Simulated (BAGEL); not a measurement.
**[C2H2NS2]+ (SMILES c1ns[cH+]s1) at HF/3-21G (density fitting with qzvpp-jkfit)**

Aim: the vertical singlet–triplet gap of [C2H2NS2]+ at HF/3-21G (density fitting with qzvpp-jkfit), from 2 runs. 

The calculation is run with BAGEL 1.2.2.

2 further runs of the same task are left out: 2 set aside as unsound or not needed.

**1. The system as given**

[C2H2NS2]+: 7 atoms, total charge +1, spin state singlet. As SMILES, `c1ns[cH+]s1`. Geometry: relaxed at GFN2-xTB.

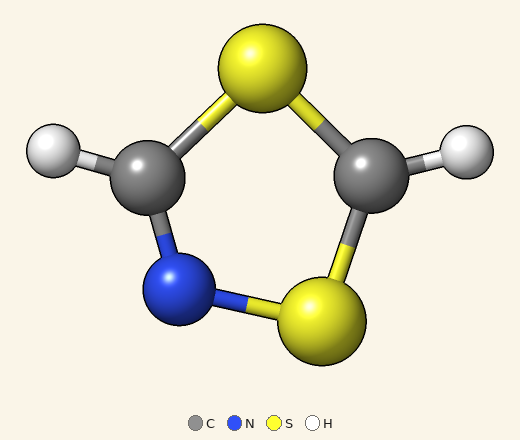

The structure, seen from a chosen angle (carbon grey, nitrogen blue, sulfur yellow, hydrogen white).

**2. A single-point energy at HF/3-21G (density fitting with qzvpp-jkfit)**

The input, input.json:

```json
{ "bagel" : [

{
  "title" : "molecule",
  "basis" : "3-21g",
  "df_basis" : "qzvpp-jkfit",
  "angstrom" : true,
  "geometry" : [
    { "atom" : "C", "xyz" : [   -0.705130,    0.577680,    0.804680 ] },
    { "atom" : "N", "xyz" : [   -0.052030,   -0.382710,    1.326550 ] },
    { "atom" : "S", "xyz" : [    0.927150,   -1.244280,    0.387610 ] },
    { "atom" : "C", "xyz" : [    0.611070,   -0.388610,   -1.033800 ] },
    { "atom" : "S", "xyz" : [   -0.482060,    0.880240,   -0.896310 ] },
    { "atom" : "H", "xyz" : [   -1.376210,    1.190250,    1.384820 ] },
    { "atom" : "H", "xyz" : [    1.077210,   -0.632560,   -1.973550 ] }
  ]
},
{ "title" : "hf", "charge" : 1 },
{ "title" : "print", "file" : "orbitals.molden", "orbitals" : true }

]}
```

Run with:

```console
$ BAGEL_NUM_THREADS=1 BAGEL input.json > input.out
```

The log of the run:

```text
* using 1 threads per process

  ===============================================================
  ===============================================================

  *** Geometry ***

  { "atom" : "C", "xyz" : [     -1.332503,      1.091657,      1.520625 ] },
  { "atom" : "N", "xyz" : [     -0.098322,     -0.723217,      2.506816 ] },
  { "atom" : "S", "xyz" : [      1.752060,     -2.351348,      0.732477 ] },
  { "atom" : "C", "xyz" : [      1.154755,     -0.734366,     -1.953599 ] },
  { "atom" : "S", "xyz" : [     -0.910961,      1.663413,     -1.693780 ] },
  { "atom" : "H", "xyz" : [     -2.600660,      2.249247,      2.616931 ] },
  { "atom" : "H", "xyz" : [      2.035632,     -1.195365,     -3.729469 ] },

  Number of auxiliary basis functions:      519

  Since a DF basis is specified, we compute 2- and 3-index integrals:
    o Being stored without compression. Storage requirement is 0.013 GB

  Number of basis functions:       57
  Number of electrons      :       53

    * METHOD: MOLECULE                             0.21

  *** RHF ***

  === Nuclear Repulsion ===
   274.8960205216

      * DIIS with orbital gradients will be used.

  === RHF iteration (3-21g) ===
      0       -921.25860157          0.01526269           0.05
      1       -921.32847175          0.01083874           0.05
      2       -921.35953121          0.00208524           0.05
      3       -921.36189018          0.00057532           0.05
      4       -921.36219400          0.00028466           0.05
      5       -921.36227732          0.00010580           0.05
      6       -921.36229269          0.00003985           0.05
      7       -921.36229475          0.00001332           0.05
      8       -921.36229492          0.00000730           0.05
      9       -921.36229495          0.00000315           0.05
     10       -921.36229496          0.00000159           0.05
     11       -921.36229496          0.00000047           0.05
     12       -921.36229497          0.00000019           0.05
     13       -921.36229497          0.00000008           0.05
     14       -921.36229497          0.00000003           0.05
     15       -921.36229497          0.00000002           0.05
     16       -921.36229497          0.00000001           0.05
    * SCF iteration converged.

    * Permanent dipole moment:
           (   -0.064503,    -0.270364,     1.033667) a.u.

    * METHOD: HF                                   0.92

    * METHOD: PRINT                                0.01

  ===============================================================
```

It took 1.2 s on 1 thread of Arm Neoverse V1, shared host; peak memory 0.096 GiB.

**3. The triplet, same level**

Changes to input.json since step 2:

```diff
@@ -17,3 +17,3 @@
 },
-{ "title" : "hf", "charge" : 1 },
+{ "title" : "uhf", "charge" : 1, "nopen" : 2 },
 { "title" : "print", "file" : "orbitals.molden", "orbitals" : true }
```

Run with:

```console
$ BAGEL_NUM_THREADS=1 BAGEL input.json > input.out
```

The log of the run:

```text
* using 1 threads per process

  ===============================================================
  ===============================================================

  *** Geometry ***

  { "atom" : "C", "xyz" : [     -1.332503,      1.091657,      1.520625 ] },
  { "atom" : "N", "xyz" : [     -0.098322,     -0.723217,      2.506816 ] },
  { "atom" : "S", "xyz" : [      1.752060,     -2.351348,      0.732477 ] },
  { "atom" : "C", "xyz" : [      1.154755,     -0.734366,     -1.953599 ] },
  { "atom" : "S", "xyz" : [     -0.910961,      1.663413,     -1.693780 ] },
  { "atom" : "H", "xyz" : [     -2.600660,      2.249247,      2.616931 ] },
  { "atom" : "H", "xyz" : [      2.035632,     -1.195365,     -3.729469 ] },

  Number of auxiliary basis functions:      519

  Since a DF basis is specified, we compute 2- and 3-index integrals:
    o Being stored without compression. Storage requirement is 0.013 GB

  Number of basis functions:       57
  Number of electrons      :       53

    * METHOD: MOLECULE                             0.21

  *** Open-shell HF ***

  === Nuclear Repulsion ===
   274.8960205216

      * DIIS with orbital gradients will be used.

  === UHF iteration (3-21g) ===
      0       -921.13026164          0.02929242           0.09
      1       -921.22433551          0.01692623           0.09
      2       -921.24003459          0.01176694           0.09
      3       -921.25016566          0.00192730           0.09
      4       -921.25259296          0.00105511           0.09
      5       -921.25368844          0.00059298           0.09
      6       -921.25425399          0.00027442           0.09
      7       -921.25438411          0.00017558           0.09
      8       -921.25446084          0.00011374           0.09
      9       -921.25450718          0.00009073           0.09
     10       -921.25453734          0.00006549           0.09
     11       -921.25455423          0.00005164           0.09
     12       -921.25456485          0.00003830           0.09
     13       -921.25457142          0.00002737           0.09
     14       -921.25457743          0.00000979           0.09
     15       -921.25457798          0.00000499           0.09
     16       -921.25457817          0.00000318           0.09
     17       -921.25457823          0.00000116           0.09
     18       -921.25457824          0.00000068           0.09
     19       -921.25457824          0.00000033           0.09
     20       -921.25457824          0.00000018           0.09
     21       -921.25457824          0.00000013           0.09
     22       -921.25457824          0.00000006           0.09
     23       -921.25457824          0.00000003           0.09
     24       -921.25457824          0.00000002           0.09
     25       -921.25457824          0.00000001           0.09
    * SCF iteration converged.

    * S^2 (UHF) is 2.0891

    * Permanent dipole moment:
           (   -0.306018,     0.269604,     0.289394) a.u.

    * METHOD: UHF                                  2.50

    * METHOD: PRINT                                0.01

  ===============================================================
```

Run time: 2.8 s. Hardware: 1 thread of Arm Neoverse V1, shared host; peak memory 0.096 GiB.

**4. Outcome**

At HF/3-21G (density fitting with qzvpp-jkfit):

| quantity | value |
| --- | --- |
| singlet: total energy | -921.36229 Eh |
| singlet: HOMO energy | -17.32 eV |
| singlet: LUMO energy | -5.30 eV |
| singlet: HOMO–LUMO gap | 12.02 eV |
| triplet: total energy | -921.25458 Eh |
| triplet: ⟨S²⟩ | 2.089 |
| vertical energy of the triplet above the singlet | 2.931 eV |

In words: At this shape the triplet lies 2.93 eV (68 kcal/mol) above the singlet.
